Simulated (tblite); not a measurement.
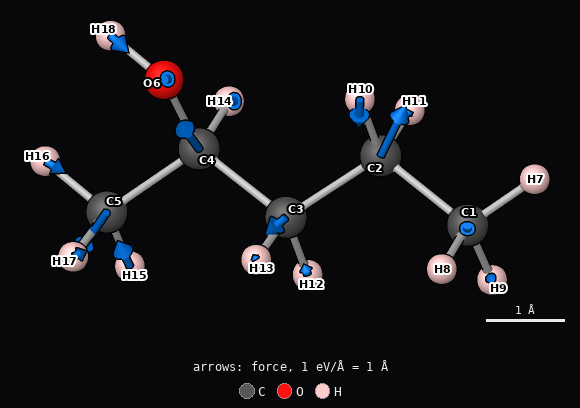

Starting geometry of C₅H₁₂O with the computed forces as blue arrows. The picture is a ball-and-stick view, seen at a tilt.

Computed with tblite 0.8.0, GFN2-xTB geometry optimisation, gas phase. 

### Is this structure relaxed? If not, where do the atoms go?

It isn't relaxed: the largest force vector, on C5, is 0.95 eV/Å. The final displacements have little in common with the starting forces (cosine between the two patterns 0.28). After 39 geometry steps the energy has fallen by 4.54 kJ/mol. The atom that moves furthest after the best rigid fit is H18 (0.12 Å). Largest moves by element: H 0.12 Å, O 0.06 Å, C 0.02 Å. Near-neighbour distances that change, for instance: C4–O6 1.435 → 1.415 Å, C2–H10 1.109 → 1.090 Å, C4–C5 1.515 → 1.529 Å, C2–C3 1.513 → 1.527 Å. Bond angles that change, for instance: C5–C4–O6 108.1° → 111.0°.
